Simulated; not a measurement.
# The band structure of SnSe₂

A single layer of SnSe₂ with a hexagonal cell, 3.2 Å from its lowest to its highest nuclei, with a = 3.829 Å in the plane. The plot shows bands computed with PBE (a plane-wave cutoff of 420 eV and 6 × 6 × 1 k-points). Dots are the computed points. Zero is the top of the valence band.

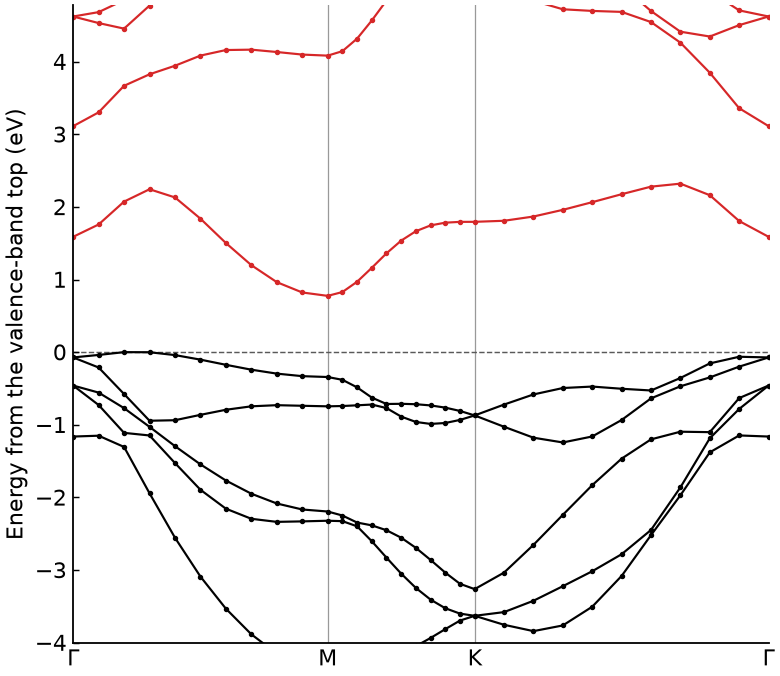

On the lines shown, the highest filled state is between Γ and M (about 20 % of the way from Γ), the lowest empty one at M. That makes an indirect gap of 0.77 eV. Vertical transitions start at 1.12 eV, at M. Spin–orbit coupling is left out.

```
point  highest filled (eV)  lowest empty (eV)  difference (eV)
    Γ                −0.07               1.59             1.66
    M                −0.34               0.77             1.12
    K                −0.87               1.79             2.67
```

Measured cost: 3.4 s on 4 threads of Arm Neoverse V1, shared host (SCF and bands, PBE, SnSe2, 3 atoms, k-mesh 6×6×1, cutoff 420 eV).
